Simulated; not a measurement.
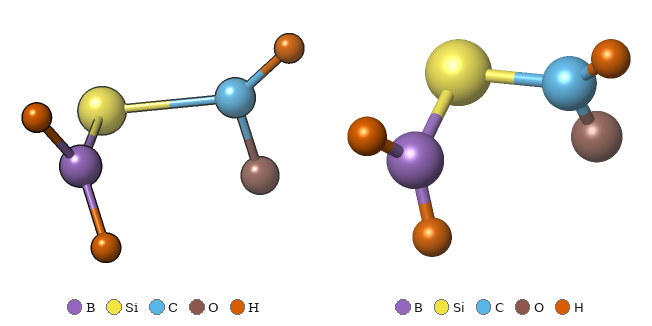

The same structure drawn twice, from different directions.

The computed structure is the end point of a PBE0-D4/def2-TZVP optimisation. No frequency run is at hand to confirm it as a minimum.

Identify the structure.

Formula CH₃BOSi. The point group is C1. Coordination, clear cases only: 1 B trigonal planar; 1 Si bent.

The PBE0-D4/def2-TZVP run behind this (7 atoms in its input) needed 36 s of wall time on 2 threads of Arm Neoverse V1. The host was shared, so the time is rough. The program was a development build.
